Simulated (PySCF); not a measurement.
NMR shielding calculation, with input and output: CH7BO2Si

- system: CH7BO2Si
- method: GIAO HF/def2-TZVP NMR shielding, non-relativistic, gas phase (PySCF 2.14.0)

The geometry comes from this level: GFN2-xTB. It belongs to a series of runs on one base structure; here: HF/def2-TZVP; aux def2-qzvpp-jkfit. Figures and captions count atoms from 1; the log counts them from 0 in places.

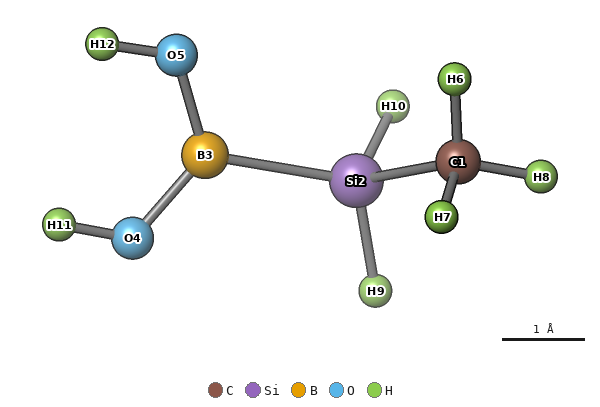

The structure as given in the input (ball-and-stick view, seen at a tilt; atoms are numbered from 1 in the order of the input). Bond lengths as drawn: B–O 1.36 Å, B–Si 1.97 Å, C–H 1.09 Å, C–Si 1.91 Å, H–O 0.96 Å and H–Si 1.48 Å.

**Input file**
```
{"job": {"kind": "nmr", "xc": "HF", "basis": "def2-TZVP", "pop": false, "scf": {"aux": "def2-qzvpp-jkfit"}}, "charge": 0, "multiplicity": 1}
C      1.937848     0.126728     0.263649
Si     0.418193    -0.805670    -0.423976
B     -1.270683     0.140249    -0.043314
O     -2.203625    -0.468974     0.728874
O     -1.467590     1.376112    -0.565197
H      2.020340     1.114055    -0.182287
H      1.872275     0.257706     1.340748
H      2.857754    -0.409014     0.053423
H      0.474571    -2.168338     0.138355
H      0.682878    -0.986951    -1.866812
H     -3.021989     0.003506     0.906018
H     -2.298775     1.819905    -0.375508
```

The first line tells a small driver script what to run in PySCF; the rest is the geometry in Å.

Run as:
```bash
OMP_NUM_THREADS=1 python <driver script> task.json out
```

**The program's output**
```
final grid: 94368 points
cycle   1  E = -505.3848010174  dE =  5.447e-01  |g| = 6.649e-01  |ddm| = 2.358e+00
cycle   2  E = -505.4690913934  dE = -8.429e-02  |g| = 3.559e-01  |ddm| = 6.452e-01
cycle   3  E = -505.4902883318  dE = -2.120e-02  |g| = 6.265e-02  |ddm| = 1.834e-01
cycle   4  E = -505.4918124722  dE = -1.524e-03  |g| = 1.147e-02  |ddm| = 8.007e-02
cycle   5  E = -505.4918862367  dE = -7.376e-05  |g| = 2.456e-03  |ddm| = 1.970e-02
cycle   6  E = -505.4918910956  dE = -4.859e-06  |g| = 6.083e-04  |ddm| = 5.715e-03
cycle   7  E = -505.4918913542  dE = -2.587e-07  |g| = 1.974e-04  |ddm| = 1.485e-03
cycle   8  E = -505.4918913729  dE = -1.867e-08  |g| = 7.445e-05  |ddm| = 3.127e-04
cycle   9  E = -505.4918913751  dE = -2.215e-09  |g| = 2.002e-05  |ddm| = 8.628e-05
cycle  10  E = -505.4918913754  dE = -2.276e-10  |g| = 5.713e-06  |ddm| = 2.996e-05
converged SCF energy = -505.4918913754

GIAO shielding tensors (ppm)
atom      isotropic    diamagn.    paramagn.     s11        s22        s33       span
  0 C      201.888     244.372     -42.483    196.526    203.383    205.756      9.230
  1 Si     446.004     877.400    -431.396    421.653    447.026    469.332     47.680
  2 B       83.622     192.643    -109.021     60.922     83.783    106.161     45.239
  3 O      215.840     382.402    -166.562    117.425    260.416    269.678    152.253
  4 O      219.920     383.740    -163.820    121.368    264.843    273.550    152.182
  5 H       32.327      30.376       1.951     27.974     29.913     39.095     11.121
  6 H       32.455      30.427       2.028     28.300     29.871     39.195     10.895
  7 H       32.229      29.800       2.429     27.932     28.930     39.826     11.895
  8 H       28.593      30.323      -1.729     25.357     26.946     33.476      8.118
  9 H       28.498      30.174      -1.677     25.770     26.517     33.206      7.435
 10 H       29.072      28.986       0.086     23.295     24.390     39.532     16.237
 11 H       29.061      29.265      -0.204     23.270     24.285     39.628     16.357
```

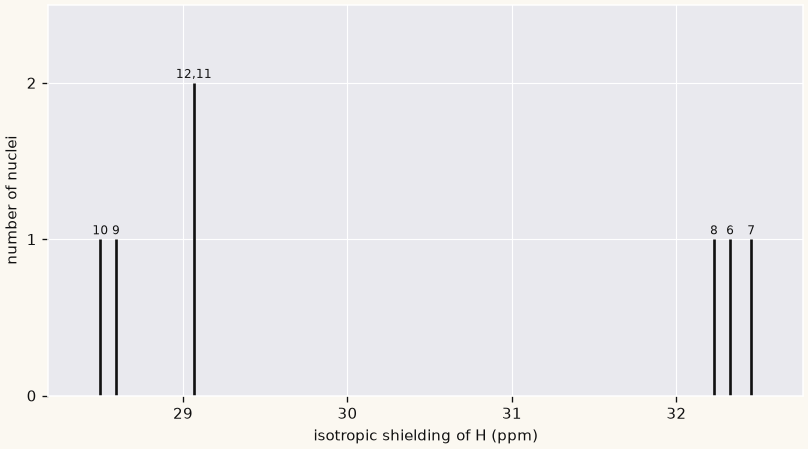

Isotropic shieldings of the hydrogen nuclei in this fixed geometry, labelled by atom number; shielding grows to the right, so chemical shift grows to the left. The least shielded is H10 (28.5 ppm), the most shielded H7 (32.5 ppm).

**Summary**

- outcome: converged
- total energy: −505.491891 hartree
- HOMO: −11.40 eV
- LUMO: 2.85 eV
- dipole moment: 3.37 D
- isotropic shielding, C: 201.9 ppm
- isotropic shielding, Si: 446.0 ppm
- isotropic shielding, B: 83.6 ppm
- isotropic shielding, O: 215.8 to 219.9 ppm
- isotropic shielding, H: 28.5 to 32.5 ppm
- hardware: 1 CPU thread, shared host
- wall time: 6.4 s
- peak memory: 0.72 GiB

Settings chosen away from the usual ones: HF/def2-TZVP; aux def2-qzvpp-jkfit.

Hardware used: one thread of Arm Neoverse V2. The machine was shared with other jobs.
